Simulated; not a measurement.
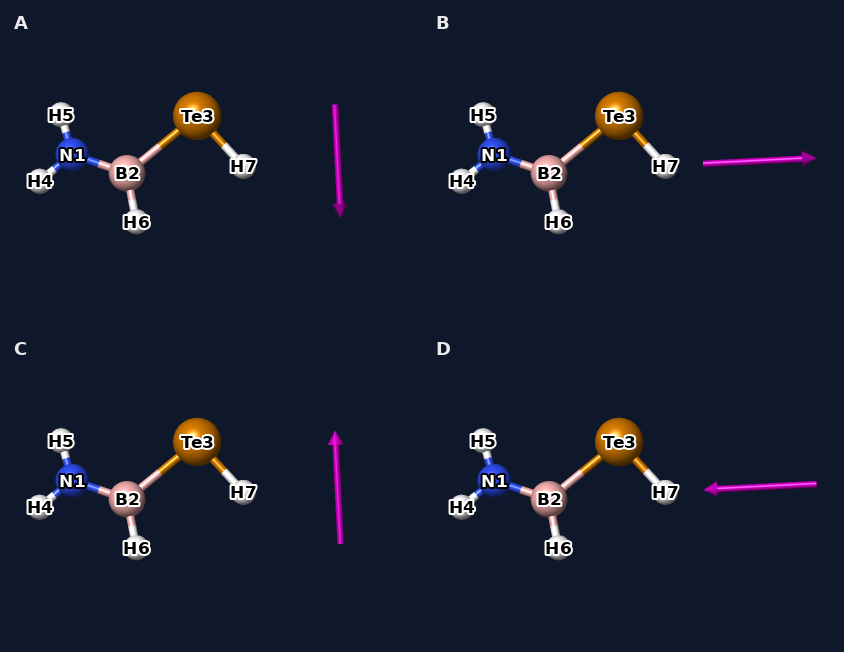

The same molecule four times, each with an arrow. The geometry was computed by an optimisation with PBE0-D4/def2-TZVP. No frequency run is at hand to confirm it as a minimum. Method: RKS PBE0-D4/def2-TZVP, core potentials on Te.

**Which arrow points along the dipole moment, from the negative to the positive end?**

D. The dipole moment is 2.31 D; it points from the side of H7 to the side of H4 (the outermost atoms at the two ends).

Run time: the PBE0-D4/def2-TZVP relaxation behind this (7 atoms in its input) needed 19 s of wall time on 2 threads of Arm Neoverse V1. The host was shared, and the program was a development build.
